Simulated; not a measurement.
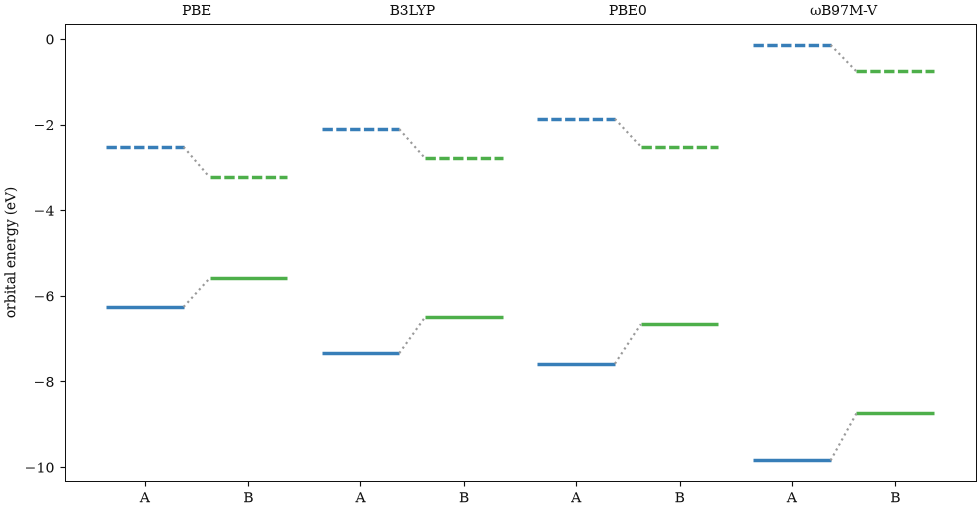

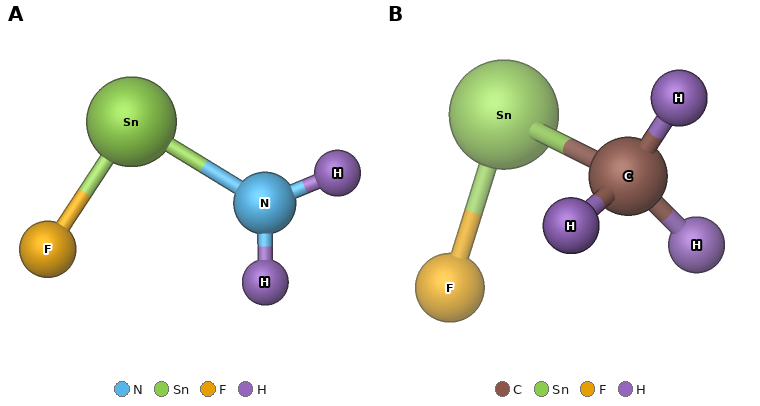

One change: A, SnNH₂F (SMILES [NH2][Sn][F]), becomes B, CH₃FSn (SMILES [CH3][Sn][F]). NH₂ on Sn is replaced by CH₃. HOMO (solid) and LUMO (dashed) computed in def2-TZVPP at PBE0-D4/def2-TZVP geometries, both minima by their frequencies, gas phase.

> What does the change do to HOMO and LUMO?

PBE: the HOMO rises by 0.66 eV, the LUMO falls by 0.71 eV, and the separation goes from 3.74 to 2.37 eV. B3LYP: the HOMO rises by 0.84 eV, the LUMO falls by 0.68 eV, and the separation goes from 5.23 to 3.71 eV. PBE0: the HOMO rises by 0.92 eV, the LUMO falls by 0.65 eV, and the separation goes from 5.72 to 4.15 eV. ωB97M-V: the HOMO rises by 1.10 eV, the LUMO falls by 0.62 eV, and the separation goes from 9.71 to 7.99 eV.

> Do the functionals agree on the effect?

They agree on the direction for both levels; the HOMO shift lies between 0.66 and 1.10 eV and the LUMO shift between −0.71 and −0.62 eV, while the separations themselves differ by up to 6.0 eV between functionals.

Known limits of this run: core potentials past krypton; spin-orbit coupling is left out, and with Sn it can shift these values.
